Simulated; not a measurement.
# TaBiO4: one candidate structure

Aim: relax TaBiO4 from this start, RbAlF4 type (P4/mmm, No. 123), and see where it ends.

Program: an electronic-structure code. Level of theory: DFT PBE, scalar-relativistic, plane waves, PAW. These are calculated values, not measurements.

2 further runs of the same task are left out: 2 that didn't finish. Runs told in other sessions of the task aren't counted.

## 1. The starting structure

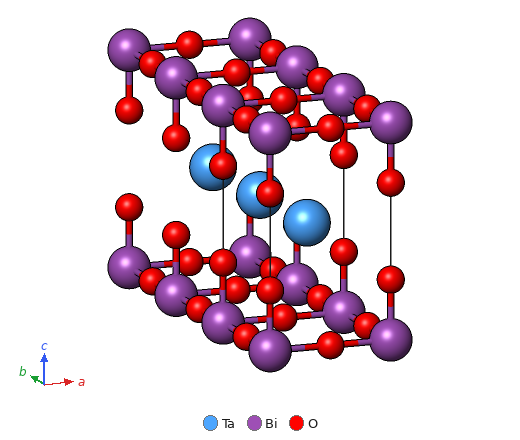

The starting structure, seen slightly off an axis (tantalum blue, bismuth purple, oxygen red). 1×3×1 cells are drawn. Atoms on the faces are drawn again on the opposite ones.

Structure file:

```cif
data_structure
_symmetry_space_group_name_H-M 'P 1'
_symmetry_Int_Tables_number 1
_cell_length_a 3.5942
_cell_length_b 3.5942
_cell_length_c 6.1951
_cell_angle_alpha 90.000
_cell_angle_beta 90.000
_cell_angle_gamma 90.000
_cell_volume 80.03
loop_
_atom_site_label
_atom_site_type_symbol
_atom_site_fract_x
_atom_site_fract_y
_atom_site_fract_z
_atom_site_occupancy
Ta1 Ta 0.50000 0.50000 0.50000 1
Bi1 Bi 0.00000 0.00000 0.00000 1
O1 O 0.50000 0.00000 0.00000 1
O2 O 0.00000 0.50000 0.00000 1
O3 O 0.00000 0.00000 0.27700 1
O4 O 0.00000 0.00000 0.72300 1
```

## 2. A first look at the start

input.yaml

```yaml
crystal:
  lattice:
    - [3.5941740456, 0.0, 0.0]
    - [0.0, 3.5941740456, 0.0]
    - [0.0, 0.0, 6.1950530118]
  atoms:
    - { symbol: Ta, position: [0.5, 0.5, 0.5] }
    - { symbol: Bi, position: [0.0, 0.0, 0.0] }
    - { symbol: O, position: [0.5, 0.0, 0.0] }
    - { symbol: O, position: [0.0, 0.5, 0.0] }
    - { symbol: O, position: [0.0, 0.0, 0.277] }
    - { symbol: O, position: [0.0, 0.0, 0.723] }
basis:
  ecutwfc: 420
kpoints:
  mp_grid: { grid: [6, 6, 4] }
hamiltonian:
  xc: pbe
scf:
  occupations: { method: gaussian, width: 0.1 }
  lower_state_search: "off"
output:
  forces: true
  stress: true
  eigenvalues: true
```

Run with:

```console
$ dft run input.yaml --threads 1 --pin off --max-ram 2560MiB --backend cpu --events-out ev --progress --plain --runs-dir out
```

Standard output, cut to the lines that bear on the results:

```text
[...]
SCF converged after 9 iterations
Free energy (F): -24578.185169 eV
[...]
E sigma→0 (E₀):  -24578.181307 eV
Entropy (-TS):   -0.007724 eV (-1.287 meV/atom)
Fermi energy:    10.972584 eV
[...]
--- Forces (eV/Å), atoms counted from 1 ---
  atom   1  Ta     0.00000000     0.00000000     0.00000000
  atom   2  Bi    -0.00000000    -0.00000000     0.00000000
  atom   3  O     -0.00000000     0.00000000     0.00000000
  atom   4  O      0.00000000     0.00000000     0.00000000
  atom   5  O      0.00000000     0.00000000    17.90826796
  atom   6  O      0.00000000     0.00000000   -17.90826796
[...]
--- Stress (GPa, compression-positive) ---
       50.475212       0.000000       0.000000
        0.000000      50.475212       0.000000
        0.000000       0.000000     105.038840
  P = ⅓ Tr σ = 68.6631 GPa (686.631 kbar)
--- Band table (eV; the first three rows and the last of 30) ---
[...]
```

Run time: 6 s. Hardware: 1 thread of Arm Neoverse V1, shared host; peak memory 0.37 GiB.

The probe gives pressure 68.7 GPa, largest force 17.91 eV/Å, gap on this mesh none (metal). Stress or forces are large, so a loose relaxation on a coarse mesh comes first.

(Continued in part 2 of 3.)
